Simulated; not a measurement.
## Run report: SnO2, single-point calculation

SnO2 (6 atoms in the cell), computed with DFT, PBEsol, plane waves, PAW, no spin polarisation.

The structure was built on a prototype by a generator; it need not be a known phase.

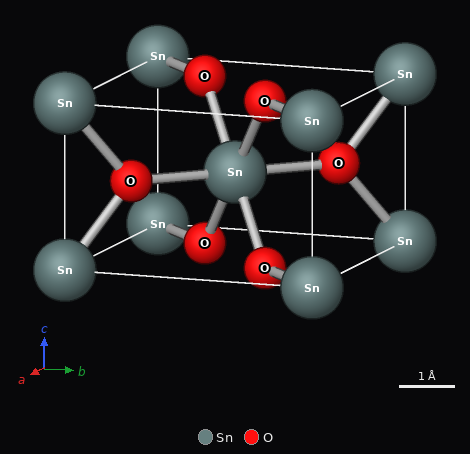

*The structure (ball-and-stick view of the cell of the calculation, seen slightly off an axis).*

Near neighbours in the crystal (not all of them lie inside the picture): Sn has 6 O at 2.04 to 2.07 Å; O has 3 Sn at 2.04 to 2.07 Å.

Input file:
```yaml
crystal:
  lattice:
    - [4.8064879623, 0.0, 0.0]
    - [0.0, 4.8064879623, 0.0]
    - [0.0, 0.0, 3.0954025303]
  atoms:
    - { symbol: Sn, position: [0.0, 0.0, 0.0] }
    - { symbol: Sn, position: [0.5, 0.5, 0.5] }
    - { symbol: O, position: [0.30496, 0.30496, 0.0] }
    - { symbol: O, position: [0.80496, 0.19504, 0.5] }
    - { symbol: O, position: [0.19504, 0.80496, 0.5] }
    - { symbol: O, position: [0.69504, 0.69504, 0.0] }
basis:
  ecutwfc: "14.7 Ry"
  ecutrho_ratio: 4
  xc_grid: 3
kpoints:
  mp_grid: { grid: [6, 6, 10] }
hamiltonian:
  xc: pbesol
scf:
  occupations: { method: gaussian, width: 0.05 }
  eigensolver: { kind: davidson }
output:
  forces: true
  stress: true
```

Command:
```bash
dft run input.yaml --threads 8 --pin off --max-ram 15360MiB --backend cpu --events-out ev --progress --plain --runs-dir out
```

What the program printed:
```
Warning: basis.ecutwfc = 200.00368890801178 eV is below the records' recommended 420 eV, and the density's cutoff is lower with it unless basis.ecutrho_ratio is high enough to keep the records' density cutoff: compare with a run at a higher cutoff
Warning: basis.ecutrho_ratio = 4 (ecutrho = 800.0147556320471 eV) is below the records' recommended 1680 eV
Engine: dft, aarch64-unknown-linux-gnu
Pseudopotentials: kind: paw
Pseudopotential: Sn, paw, valence charge 14, recommended cutoff 420 eV (normal), Sn.paw
Pseudopotential: O, paw, valence charge 6, recommended cutoff 420 eV (normal), O.paw
Functional definition: PBEsol
  exchange = pbesol_x
  correlation = pbesol_c
Crystal: 6 atoms, lattice volume = 71.511 Å³
Basis set: ecut = 200.00368890801178 eV, 471 PW (Γ), exchange–correlation on 72×72×45 points (27 copies of the dense FFT grid, shifted against one another)
Bands: 32, of which v1, the nominal top of the filled ones, is band 26 counted from 1 (25 counted from 0)
Symmetry: 16 space group operations
Space group: P42/mnm (ITA 136), of the structure as read, at distance tolerance 4.2e-5 Å
k-points: 60 of 360
Non-local potential: Sn, projectors of the file, l = 0: 2, l = 1: 2, l = 2: 2, l = 3: 2
Non-local potential: O, projectors of the file, l = 0: 2, l = 1: 2, l = 2: 1
PAW form: soft (Blöchl's): semilocal exchange-correlation on the pseudo side does not see the compensation charge
PAW frozen core: Sn, regenerated for the run's functional, and the local potential with it (the file was generated under x = pbe(κ = 0.804, μ = 0.2195149727645171), c = pbe(β = 0.06672455060314922))
PAW frozen core: O, regenerated for the run's functional, and the local potential with it (the file was generated under x = pbe(κ = 0.804, μ = 0.2195149727645171), c = pbe(β = 0.06672455060314922))
PAW one-centre angular grid: Sn, 590 points (default); XC on 64 Gauss nodes
PAW one-centre angular grid: O, 110 points (default); XC on 64 Gauss nodes
Initial density: superposition of atomic densities (neutral atoms: chi_scale 0, normalization atom), corrected by the library's trained network
Initial wavefunctions: pseudopotential atomic-orbital guess
Functional: x = pbesol(κ = 0.804, μ = 0.12345679012345678), c = pbesol(β = 0.046)
SCF iter   1: F=—  HF=-14110.042784 eV  |F-HF|=—  |Δ(HF+E_count)|=         —  Δρ=1.59e-1  dr2=8.05e0  ethr=1.77e-3  ⟨swp⟩=7.2  Hψ=8197  notcnv=0
preconditioner: auto → Resta (q_TF=auto, 2.587 Å⁻¹)  ε∞=3.5  [insulator: Δε(μ)=0.260 eV  Ē_g=19.867 eV  σ=0.050 eV  W_gap=1.00  n_scr=18 (ndim 8)  ℏωp=31.7 eV  f_vac=0.037  D(μ)=0.00/eV (n_scr^D=0)  ε∞_Penn≈3.5]
SCF iter   2: F=—  HF=-14106.836968 eV  |F-HF|=—  |Δ(HF+E_count)|=    3.21e0  Δρ=4.74e-2  dr2=3.86e-1  ethr=1.77e-3  ⟨swp⟩=4.8  Hψ=6330  notcnv=0  defer=10
SCF iter   3: F=—  HF=-14106.707835 eV  |F-HF|=—  |Δ(HF+E_count)|=   1.29e-1  Δρ=1.71e-2  dr2=4.58e-2  ethr=7.43e-4  ⟨swp⟩=3.0  Hψ=4410  notcnv=0
automatic band count: iteration 3 solves 30 bands in place of 32: the levels show a gap, and the empty bands left out lie too high to hold charge; the band table lists the bands solved (type scf.n_extra_bands for more)
SCF iter   4: F=—  HF=-14106.717347 eV  |F-HF|=—  |Δ(HF+E_count)|=   9.51e-3  Δρ=3.61e-3  dr2=5.81e-3  ethr=8.81e-5  ⟨swp⟩=3.0  Hψ=4312  notcnv=0
iter 5 solved again at ethr=3.95e-8 eV; its pass at ethr=1.12e-5 eV (dr2=2.06e-5 eV) is discarded
SCF iter   5: F=—  HF=-14106.716758 eV  |F-HF|=—  |Δ(HF+E_count)|=   5.89e-4  Δρ=3.02e-4  dr2=2.73e-5  ethr=3.95e-8  ⟨swp⟩=4.5  Hψ=9523  notcnv=0
eigensolver tolerance schedule calibrated: the retry pair's looser diagonalisation under-reported the residual by θ = 0.25 (0.10/decade); ethr = c·dr2/N_el runs at the constant in force after the calibration composes with the one it found (an armed cap, an earlier calibration), c = 9.8e-2
SCF iter   6: F=—  HF=-14106.717463 eV  |F-HF|=—  |Δ(HF+E_count)|=   7.04e-4  Δρ=4.12e-5  dr2=6.30e-7  ethr=3.95e-8  ⟨swp⟩=4.0  Hψ=4574  notcnv=0
SCF iter   7: F=-14106.717463 eV  HF=-14106.717463 eV  |F-HF|=1.63e-8  |Δ(HF+E_count)|=   4.62e-7  Δρ=7.65e-6  dr2=4.43e-8  ethr=1.19e-9  ⟨swp⟩=3.1  Hψ=4080  notcnv=0
SCF 1 converged in 7 iterations: F = -14106.717463 eV  dr2 = 4.43e-8
  Residual-converged pass: ⟨swp⟩=3.7  Hψ=4192  notcnv=0  max |occ|·‖R‖ = 6.7e-6 eV (tolerance 6.7e-6 eV)  dr2=4.52e-8  dr2_onsite=1.21e-9  max |Δocc| = 1.1e-38
  greatest PAW one-centre occupation: 1.034 electrons in one spin orbital (limit 2), on the Sn atom at site 0 (counted from 0), in its partial waves of l = 2
```

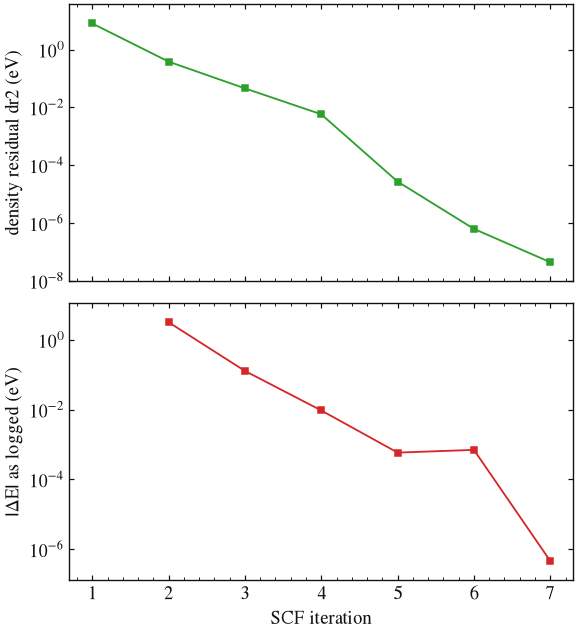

*Convergence of the self-consistent field: density residual dr2 and size of the energy change against the SCF iteration.*

The residual falls at every step.

```
SCF converged after 7 iterations
Free energy (F): -14106.717463 eV
Harris-Foulkes:  -14106.717463 eV  (|F-HF|=1.63e-8)
Internal energy: -14106.717463 eV  (E = F + TS)
E sigma→0 (E₀):  -14106.717463 eV
Fermi energy:    9.575137 eV
--- Per-component energies (eV) ---
  E_band       = -146.782783
  E_kinetic    = 1178.739930
  E_local      = -2828.040505  (includes V_loc(G=0)·N_el)
  E_nonlocal   = 59.452985
  E_hartree    = 1448.999087
  E_xc         = -1071.566602
  E_vxc        = -596.632413  (∫ρ·V_xc dr)
  E_paw        = -8727.752530  (= ΣΔE_a)
  E_vpaw       = -858.382722  (= ΣTr[D̂ρ^β])
  E_aug_tail   = 0.079935  (compensation charges beyond the density's cutoff)
  E_ewald      = -4167.340594
  E_core_change = 0.710831  (= ΣΔE_core)
  E_smearing   = -0.000000  (= −TS)
  E_closure    = -0.000000  (closes the sum)
  Σ components = -14106.717463   (vs F -14106.717463, Δ=0.00e0)
--- Forces (eV/Å), atoms counted from 1 ---
  atom   1  Sn     0.00000000    -0.00000000     0.00000000
  atom   2  Sn     0.00000000     0.00000000     0.00000000
  atom   3  O     -0.52213987    -0.52213987     0.00000000
  atom   4  O     -0.52213987     0.52213987     0.00000000
  atom   5  O      0.52213987    -0.52213987     0.00000000
  atom   6  O      0.52213987     0.52213987     0.00000000
  max |Σ_I F_I| component: 1.11e-16 eV/Å
--- Stress (GPa, compression-positive) ---
       33.898103       0.000000       0.000000
        0.000000      33.898103       0.000000
        0.000000       0.000000      51.955767
  P = ⅓ Tr σ = 39.9173 GPa (399.173 kbar)
```

Summary:

```json
{"quantity": "outcome", "value": "converged"}
{"quantity": "space group (tolerance 0.01 Å)", "value": "P4₂/mnm (136)"}
{"quantity": "electrons treated", "value": "52"}
{"quantity": "free energy", "value": "−14106.7175 eV"}
{"quantity": "Fermi energy", "value": "9.575 eV"}
{"quantity": "pressure", "value": "39.92 GPa"}
{"quantity": "largest force (length of the vector)", "value": "0.738 eV/Å"}
{"quantity": "hardware", "value": "8 threads of Arm Neoverse N1, 24 GiB of memory available, shared host"}
{"quantity": "wall time", "value": "1.2 s (CPU time 6.9 s)"}
{"quantity": "peak memory", "value": "0.35 GiB"}
```

Notes:

Settings chosen away from the usual ones: basis.xc_grid = 3, basis.ecutwfc = "14.7 Ry", scf.eigensolver.kind = "davidson". These settings are looser than, or depart from, a standard set-up, so the numbers are not reference values for this system. The program warns: the cutoff is below the recommended one.
